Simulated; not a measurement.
```csv
atom,x (Å),y (Å),z (Å)
Al,0.0145,-0.0208,0.4037
C,0.0353,0.3930,2.2966
H,-0.8928,0.0889,2.7871
H,0.8697,-0.0945,2.8071
H,0.1462,1.4701,2.4551
F,1.4050,-0.2502,-0.4527
F,-1.3738,0.0202,-0.4874
H,-0.6741,-2.3250,0.4279
H,0.0418,-2.4256,0.6183
```

The calculation used RHF/def2-SVP.

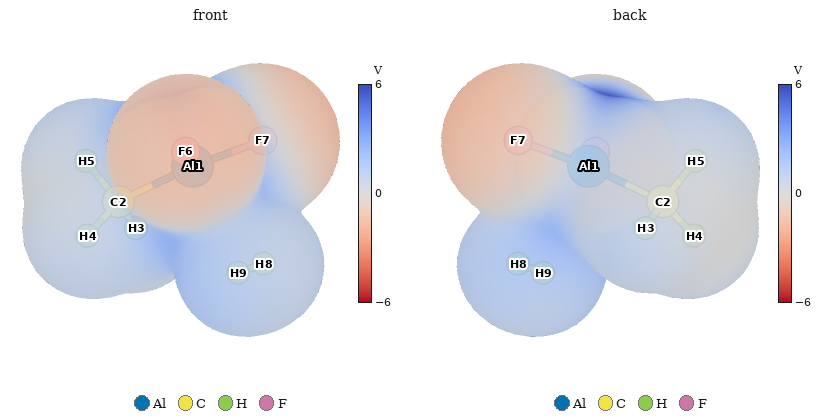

CH3AlF2···H2. The electrostatic potential painted on the density surface at 0.002 e/bohr³, seen from the front and from behind; the colour scale runs from red (negative) to blue (positive).

**Where is the surface potential most negative and most positive?**

The most negative region (about −1.7 V) lies over F6 and F7, the most positive (about +5.1 V) over Al1.

The run behind this (9 atoms in its input) needed 43 s (wall time) on one thread of Intel Xeon Platinum 8488C (Sapphire Rapids), with a peak memory of 0.16 GiB. The host was shared, and the program was a development build.
